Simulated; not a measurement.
Input

```
crystal:
  lattice:
    - [3.1181788264, 0.0, 0.0]
    - [-1.5590894132, 2.7004220772, 0.0]
    - [0.0, 0.0, 15.1983573]
  atoms:
    - { symbol: Al, position: [0.0, 0.0, 0.187638] }
    - { symbol: Al, position: [0.0, 0.0, 0.687638] }
    - { symbol: Al, position: [0.3333333333, 0.6666666667, 0.52055] }
    - { symbol: Al, position: [0.6666666667, 0.3333333333, 0.02055] }
    - { symbol: Al, position: [0.3333333333, 0.6666666667, 0.853397] }
    - { symbol: Al, position: [0.6666666667, 0.3333333333, 0.353397] }
    - { symbol: "N", position: [0.0, 0.0, 0.312786] }
    - { symbol: "N", position: [0.0, 0.0, 0.812786] }
    - { symbol: "N", position: [0.3333333333, 0.6666666667, 0.979256] }
    - { symbol: "N", position: [0.6666666667, 0.3333333333, 0.479256] }
    - { symbol: "N", position: [0.3333333333, 0.6666666667, 0.646372] }
    - { symbol: "N", position: [0.6666666667, 0.3333333333, 0.146372] }
basis:
  ecutwfc: 420
kpoints:
  mp_grid: { grid: [12, 12, 2] }
hamiltonian:
  xc: pbe
scf:
  occupations: { method: fixed }
output:
  forces: true
  stress: true
  eigenvalues: true
  write_density: true
  write_potential: true
  elf: true
  volumetric_format: npy
relax:
  adjacent_minimum: "off"
  f_tol: 0.001
  max_steps: 60
  cell: { stress_tol: 0.01 }
```

Command:

```sh
dft run input.yaml --threads 4 --pin off --max-ram 8192MiB --backend cpu --events-out ev --progress --plain --runs-dir out
```

Below, planes, directions and counts refer to the conventional cell (a = 3.12 Å, b = 3.12 Å, c = 15.20 Å, α = 90.00°, β = 90.00°, γ = 120.00°).

The fields are those of the run's last geometry, not of the input's.

Space group P6₃mc; a structure generated by program, which may or may not match a known phase.

These are results of an electronic-structure code, DFT PBE, scalar-relativistic, plane waves, PAW, not measurements.

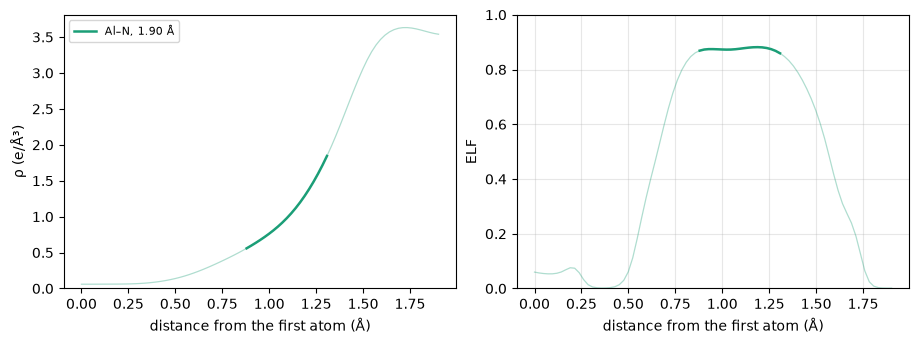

AlN. Valence pseudo-density and electron localisation function along straight lines between neighbouring atoms. Thin, pale parts lie inside the atomic spheres.

The density is the valence pseudo-density of a PAW calculation; it isn't the true density close to the nuclei.

Question: What can be read from the curves?

Answer: Al–N (1.90 Å): ρ is about 0.67 e/Å³ halfway; the ELF peaks at about 0.90 in the valence shell of N, 0.7 Å from its nucleus, and is about 0.85 at the midpoint.

Timing: the PBE cell relaxation behind this (12 atoms in its input) took 9.4 s (wall time) on 4 threads of Arm Neoverse V2, with a peak memory of 0.48 GiB. The host was shared with other jobs. The program was a development build.
